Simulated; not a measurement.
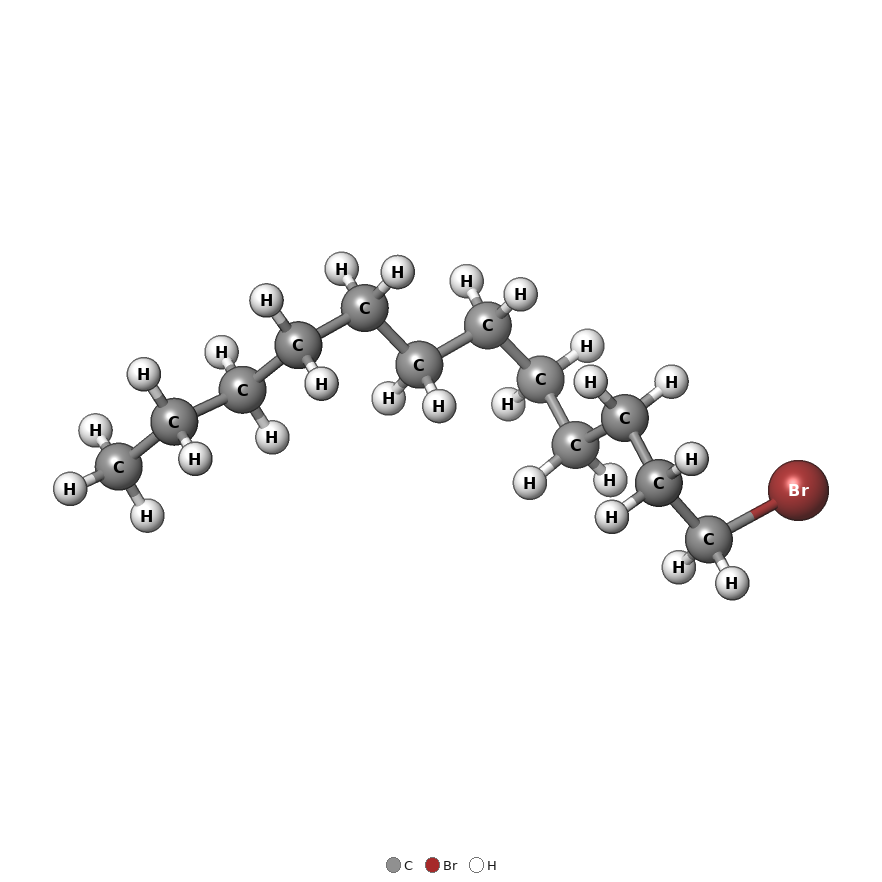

The structure as it stands in the input.

Input:

```yaml
crystal:
  periodic: [false, false, false]
  atoms:
    - {symbol: C, position_ang: [0.256768, -3.733161, -4.132726]}
    - {symbol: C, position_ang: [1.170759, -2.631698, -3.624734]}
    - {symbol: C, position_ang: [1.039797, -2.390627, -2.129826]}
    - {symbol: C, position_ang: [1.949391, -1.283408, -1.621107]}
    - {symbol: C, position_ang: [1.908908, -1.075866, -0.113455]}
    - {symbol: C, position_ang: [0.566996, -0.601762, 0.422422]}
    - {symbol: C, position_ang: [0.601264, -0.308953, 1.913729]}
    - {symbol: C, position_ang: [-0.749952, 0.062112, 2.513176]}
    - {symbol: C, position_ang: [-1.428096, 1.281041, 1.897006]}
    - {symbol: C, position_ang: [-0.615466, 2.560253, 2.014997]}
    - {symbol: C, position_ang: [-1.272667, 3.777396, 1.380788]}
    - {symbol: C, position_ang: [-2.638178, 4.138861, 1.914783]}
    - {symbol: Br, position_ang: [-2.610384, 4.557005, 3.822352]}
    - {symbol: H, position_ang: [-0.793113, -3.493085, -3.941500]}
    - {symbol: H, position_ang: [0.471495, -4.683396, -3.635262]}
    - {symbol: H, position_ang: [0.371052, -3.888352, -5.208054]}
    - {symbol: H, position_ang: [0.955816, -1.698819, -4.159377]}
    - {symbol: H, position_ang: [2.212658, -2.879521, -3.859273]}
    - {symbol: H, position_ang: [-0.005168, -2.155100, -1.898116]}
    - {symbol: H, position_ang: [1.266518, -3.320450, -1.591725]}
    - {symbol: H, position_ang: [1.688337, -0.342839, -2.123167]}
    - {symbol: H, position_ang: [2.979213, -1.509018, -1.921828]}
    - {symbol: H, position_ang: [2.187845, -2.010808, 0.388930]}
    - {symbol: H, position_ang: [2.676022, -0.344067, 0.166028]}
    - {symbol: H, position_ang: [0.263603, 0.296356, -0.129465]}
    - {symbol: H, position_ang: [-0.205146, -1.354119, 0.224064]}
    - {symbol: H, position_ang: [1.330708, 0.485581, 2.108736]}
    - {symbol: H, position_ang: [0.982427, -1.192303, 2.438952]}
    - {symbol: H, position_ang: [-1.424765, -0.796687, 2.420226]}
    - {symbol: H, position_ang: [-0.625855, 0.235067, 3.588300]}
    - {symbol: H, position_ang: [-2.394189, 1.414617, 2.394718]}
    - {symbol: H, position_ang: [-1.654794, 1.088428, 0.841281]}
    - {symbol: H, position_ang: [0.361321, 2.424076, 1.541078]}
    - {symbol: H, position_ang: [-0.416852, 2.767699, 3.072095]}
    - {symbol: H, position_ang: [-0.611976, 4.643935, 1.475788]}
    - {symbol: H, position_ang: [-1.401446, 3.600401, 0.303928]}
    - {symbol: H, position_ang: [-3.358196, 3.329912, 1.811054]}
    - {symbol: H, position_ang: [-3.034667, 5.031255, 1.435227]}
basis:
  gaussian: {orbitals: aug-pcseg-2}
hamiltonian: {xc: {name: wB97M-V}}
output: {forces: true}
```

Command:

```sh
dft run in.yaml --threads 11 --pin off --events-out ev --progress --plain --max-ram 174080MiB --backend cuda --devices 0, --max-vram 75GiB
```

What the program printed (its end):

```
mean field -82893.75190323 eV, -3046.2891950406 hartree, gradient 6.5e-5 eV, S^2 0.000000; 0 other end points of the search recorded, 8 dependent functions left out
the calculation of the forces begins
reference -82893.75205009 eV, -3046.2892004376 hartree; 66, 66 occupied and 1112, 1112 virtual orbitals, 4413 factors
Total energy: -82893.75205009 eV, -3046.2892004376 hartree
Atom 0 at     0.256768    -3.733161    -4.132726 Å, force    -0.141219    -0.169700    -0.072090 eV/Å
Atom 1 at     1.170759    -2.631698    -3.624734 Å, force     0.172600     0.147239    -0.146814 eV/Å
Atom 2 at     1.039797    -2.390627    -2.129826 Å, force    -0.164241    -0.131834     0.157014 eV/Å
Atom 3 at     1.949391    -1.283408    -1.621107 Å, force     0.143340     0.135052    -0.161125 eV/Å
Atom 4 at     1.908908    -1.075866    -0.113455 Å, force     0.200132    -0.041600     0.151842 eV/Å
Atom 5 at     0.566996    -0.601762     0.422422 Å, force    -0.215018     0.027396    -0.147147 eV/Å
Atom 6 at     0.601264    -0.308953     1.913729 Å, force     0.216580    -0.006387     0.135264 eV/Å
Atom 7 at    -0.749952     0.062112     2.513176 Å, force    -0.103817    -0.131204     0.183370 eV/Å
Atom 8 at    -1.428096     1.281041     1.897006 Å, force    -0.221149    -0.003186    -0.113972 eV/Å
Atom 9 at    -0.615466     2.560253     2.014997 Å, force     0.219892     0.011924     0.131726 eV/Å
Atom 10 at    -1.272667     3.777396     1.380788 Å, force     0.118138     0.123365    -0.219215 eV/Å
Atom 11 at    -2.638178     4.138861     1.914783 Å, force    -0.262412     0.025730    -0.040282 eV/Å
Atom 12 at    -2.610384     4.557005     3.822352 Å, force     0.022375     0.005257     0.059640 eV/Å
Atom 13 at    -0.793113    -3.493085    -3.941500 Å, force     0.100344    -0.017442    -0.014188 eV/Å
Atom 14 at     0.471495    -4.683396    -3.635262 Å, force    -0.016365     0.093507    -0.043456 eV/Å
Atom 15 at     0.371052    -3.888352    -5.208054 Å, force    -0.011567     0.015462     0.108477 eV/Å
Atom 16 at     0.955816    -1.698819    -4.159377 Å, force     0.017166    -0.084209     0.053941 eV/Å
Atom 17 at     2.212658    -2.879521    -3.859273 Å, force    -0.095430     0.021258     0.026610 eV/Å
Atom 18 at    -0.005168    -2.155100    -1.898116 Å, force     0.082865    -0.017199    -0.029859 eV/Å
Atom 19 at     1.266518    -3.320450    -1.591725 Å, force    -0.014331     0.073984    -0.042637 eV/Å
Atom 20 at     1.688337    -0.342839    -2.123167 Å, force     0.015341    -0.076381     0.043155 eV/Å
Atom 21 at     2.979213    -1.509018    -1.921828 Å, force    -0.092512     0.016599     0.025300 eV/Å
Atom 22 at     2.187845    -2.010808     0.388930 Å, force    -0.027677     0.072382    -0.042110 eV/Å
Atom 23 at     2.676022    -0.344067     0.166028 Å, force    -0.068908    -0.060182    -0.021354 eV/Å
Atom 24 at     0.263603     0.296356    -0.129465 Å, force     0.029091    -0.056896     0.034863 eV/Å
Atom 25 at    -0.205146    -1.354119     0.224064 Å, force     0.055233     0.057186     0.025705 eV/Å
Atom 26 at     1.330708     0.485581     2.108736 Å, force    -0.056969    -0.067165    -0.017696 eV/Å
Atom 27 at     0.982427    -1.192303     2.438952 Å, force    -0.032585     0.073045    -0.048931 eV/Å
Atom 28 at    -1.424765    -0.796687     2.420226 Å, force     0.062847     0.073183     0.005604 eV/Å
Atom 29 at    -0.625855     0.235067     3.588300 Å, force    -0.011368    -0.010525    -0.094097 eV/Å
Atom 30 at    -2.394189     1.414617     2.394718 Å, force     0.078058    -0.012810    -0.037475 eV/Å
Atom 31 at    -1.654794     1.088428     0.841281 Å, force     0.012260     0.021552     0.078898 eV/Å
Atom 32 at     0.361321     2.424076     1.541078 Å, force    -0.078772     0.011721     0.031133 eV/Å
Atom 33 at    -0.416852     2.767699     3.072095 Å, force    -0.009714    -0.031887    -0.087450 eV/Å
Atom 34 at    -0.611976     4.643935     1.475788 Å, force    -0.063860    -0.079116    -0.002138 eV/Å
Atom 35 at    -1.401446     3.600401     0.303928 Å, force     0.019364     0.012165     0.102922 eV/Å
Atom 36 at    -3.358196     3.329912     1.811054 Å, force     0.076963     0.093412    -0.012110 eV/Å
Atom 37 at    -3.034667     5.031255     1.435227 Å, force     0.045326    -0.113697     0.038682 eV/Å
Dipole moment:     0.078179    -0.145099    -0.410783 e Å
```

The calculation finished and met its thresholds.

The run behind this (38 atoms in its input) needed 19 s of wall time on one NVIDIA H100 GPU, with 11 threads of AMD EPYC 7R13. The host was shared, and the program was a development build.
